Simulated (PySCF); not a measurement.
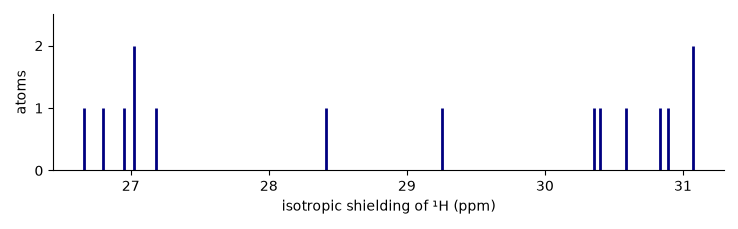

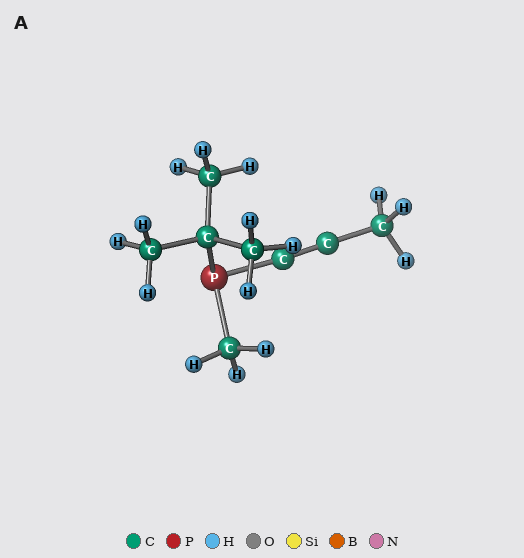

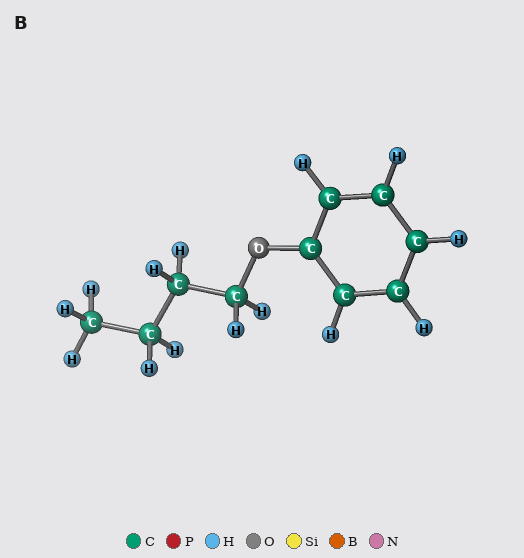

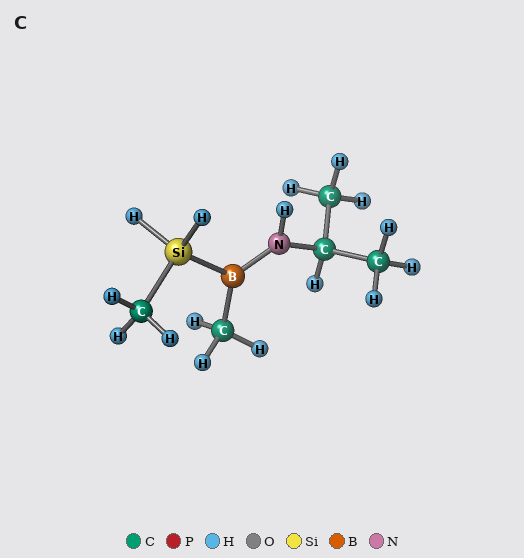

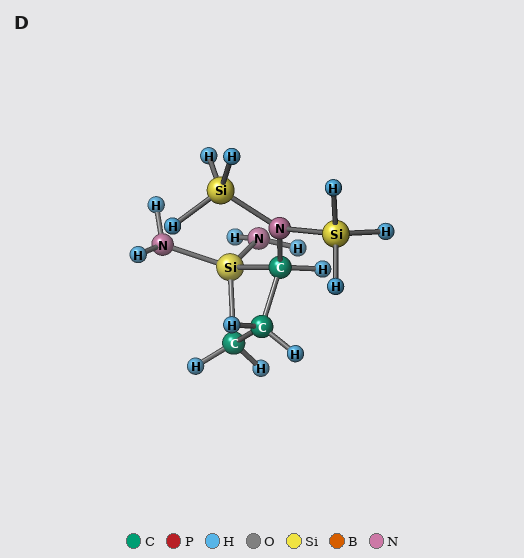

The sticks are computed shieldings of one of the molecules, for one fixed geometry (GFN2-xTB) with near-equal lines merged to their mean. Low shielding means a high chemical shift. Method: GIAO PBE0/pcSseg-1 NMR shielding, non-relativistic, gas phase (PySCF 2.14.0).

Match the spectrum to a structure.

D, `N[Si]1(N)CC[C@@H]1N([SiH3])[SiH3]`. Its 15 H atoms give lines at 26.66, 26.80, 26.95, 27.03 (2 atoms), 27.19, 28.41, 29.25, 30.35, 30.40, 30.59, 30.83, 30.89, 31.08 (2 atoms) ppm.

The geometry is semi-empirical. Around B, P, Si such bond lengths and angles can be off by a tenth of an ångström or more and by several degrees, and values that hang on the shape move with them.

Run times: 4 timed runs behind this (PBE0/pcSseg-1 NMR shielding; inputs of 24 to 25 atoms) took 77 s to 3 min of wall time each, on 1 to 2 threads of Arm Neoverse N1 or Intel Xeon at 2.5 GHz. The hosts were shared, so the times are rough.
